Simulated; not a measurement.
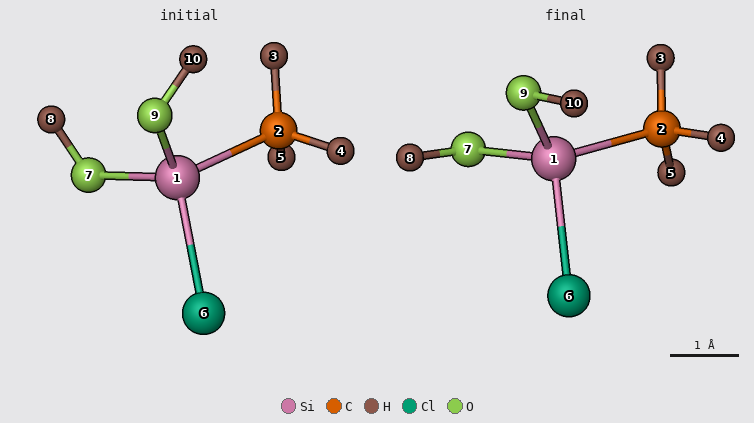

The structure of CH₅ClO₂Si before (left) and after (right) a relaxation, at one scale.

Style: ball-and-stick. Shown at a tilt.

The run prepares the start of a later molecular dynamics calculation, from a guessed geometry.

Theory: RKS BLYP-D4/STO-3G. Set-up: no spin polarisation; force threshold 0.02 eV/Å; at most 40 steps.

> Describe what moved and what it gained.

H10 moves most after the best rigid fit: 0.89 Å. By element the largest moves are H 0.89 Å, O 0.42 Å, Cl 0.32 Å, Si 0.29 Å, C 0.14 Å. Near-neighbour distances that change, for instance: Si1–O9 1.679 → 1.718 Å, Si1–Cl6 2.130 → 2.169 Å, O7–H8 1.010 → 1.038 Å, Si1–O7 1.679 → 1.707 Å. Bond angles that change, for instance: C2–Si1–O9 109.5° → 117.1°, Si1–O7–H8 109.5° → 104.4°, Si1–O9–H10 109.5° → 104.7°. Among other motions, groups turn about Si1–O9 by about 75°, Si1–O7 by about 70°. The energy falls by 10.3 kcal/mol in 13 geometry steps. Largest force component: 1.8 eV/Å at the start, 0.01 eV/Å at the end. The run took 15 s on 1 thread of AMD EPYC 9R45 96-Core Processor (Zen 5) (shared host), peak memory 0.17 GiB.

Limits of the set-up: STO-3G is a minimal basis, so the numbers are rough.
